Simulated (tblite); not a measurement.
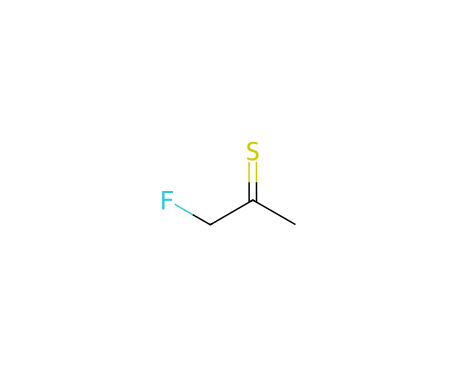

(Drawn from a calculation with tblite.)

Skeletal drawing of a molecule.

**Give its SMILES.**

CC(=S)CF

**Give the formula, hydrogens included.**

C3H5FS.

**An optimisation with GFN2-xTB gave a structure of which point group?**

Cs. Other conformers may differ.
